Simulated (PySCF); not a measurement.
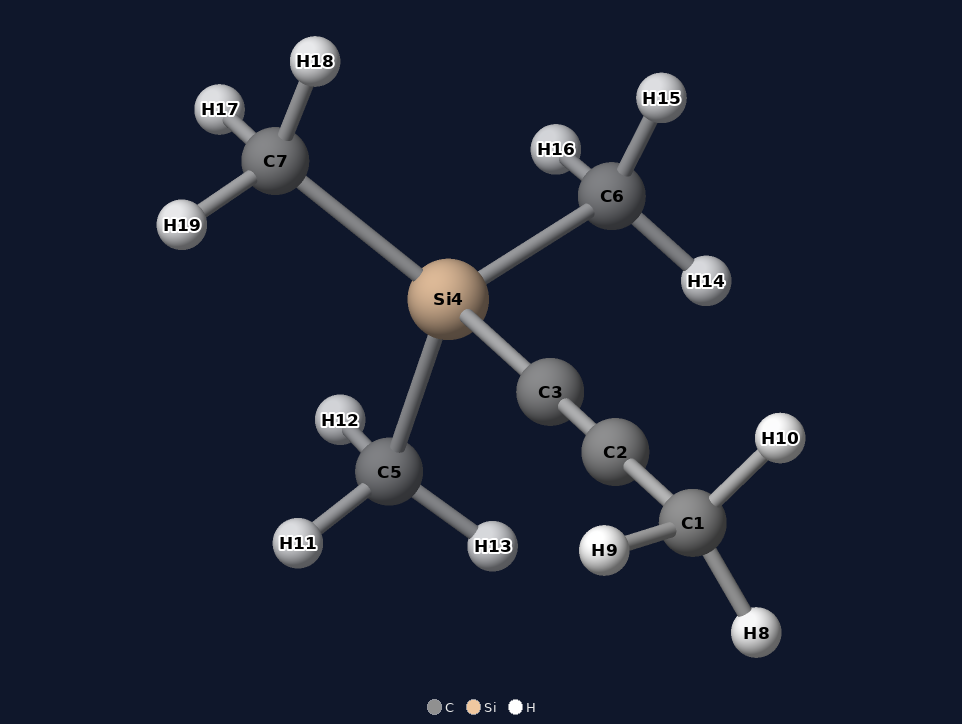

The species has charge +1 and is a spin doublet. The geometry was computed by an optimisation with GFN2-xTB. No frequency run is at hand to confirm it as a minimum. Level of theory: UKS B3LYP, pcH-1 on C H Si, non-relativistic (PySCF 2.14.0). Fermi-contact and spin-dipolar terms alone, no spin-orbit part.

Which nucleus has the largest dipolar (anisotropic) hyperfine coupling?

13C at C2: principal values −25.7, −22.2, 47.9 MHz.

List the isotropic and dipolar parts for the nuclei with the largest dipolar parts, one of each equivalent set. Atoms whose distances differ by more than 0.02 Å in this geometry are listed apart.

```json
{"atom": "C2", "isotope": "13C", "a_iso (MHz)": "8.9", "dipolar part (MHz)": "−25.7, −22.2, 47.9"}
{"atom": "C6", "isotope": "13C", "a_iso (MHz)": "50.1", "dipolar part (MHz)": "−22.1, −21.7, 43.8"}
{"atom": "C5", "isotope": "13C", "a_iso (MHz)": "49.4", "dipolar part (MHz)": "−21.8, −21.3, 43.1"}
{"atom": "C3", "isotope": "13C", "a_iso (MHz)": "0.6", "dipolar part (MHz)": "−22.4, −16.1, 38.5"}
{"atom": "Si4", "isotope": "29Si", "a_iso (MHz)": "74.3", "dipolar part (MHz)": "−35.0, 14.5, 20.5"}
{"atom": "H15", "isotope": "1H", "a_iso (MHz)": "35.6", "dipolar part (MHz)": "−10.1, −2.4, 12.5"}
{"atom": "H11", "isotope": "1H", "a_iso (MHz)": "36.4", "dipolar part (MHz)": "−10.0, −2.4, 12.4"}
{"atom": "H16", "isotope": "1H", "a_iso (MHz)": "2.7", "dipolar part (MHz)": "−10.2, −1.6, 11.8"}
```

The geometry is semi-empirical. Around Si such bond lengths and angles can be off by a tenth of an ångström or more and by several degrees, and values that hang on the shape move with them.

The PySCF run behind this (19 atoms in its input) took 1.8 min of wall time on one thread of Arm Neoverse V1, with a peak memory of 0.98 GiB. The host was shared with other jobs, which can slow a run.
